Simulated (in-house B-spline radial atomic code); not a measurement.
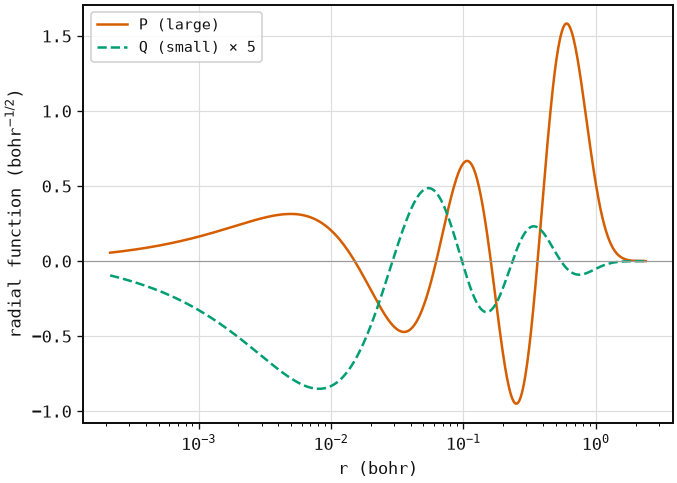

The neptunium ion Np²⁷⁺; electrons: [Kr] 4d10 4f14 5s2 5p4 (open shells shared over both j by 2j + 1). All numbers are computed, not measured: Dirac-Hartree-Fock, average of configuration, Fermi nucleus, basis-set limit (an in-house B-spline radial code).

The plot shows the large and small radial components of one occupied spinor.

Question: Which spinor (n, l, j) is it?

Answer: It is 5s1/2. The spinor has κ = −1: the large component has l = 0 and 4 radial nodes (r = 0.0151, 0.0624, 0.161 and 0.364 bohr), the small one has l = 1. The small component carries 0.14 % of the norm; ⟨r⟩ = 0.616 bohr and the eigenvalue is −977.1 eV. The nodes of P give n − l − 1 and its extent picks the shell; Q has as many nodes as P for κ < 0 and one more for κ > 0.

A run of the calculation behind this took 1.1 s of wall time on one thread (processor not recorded).
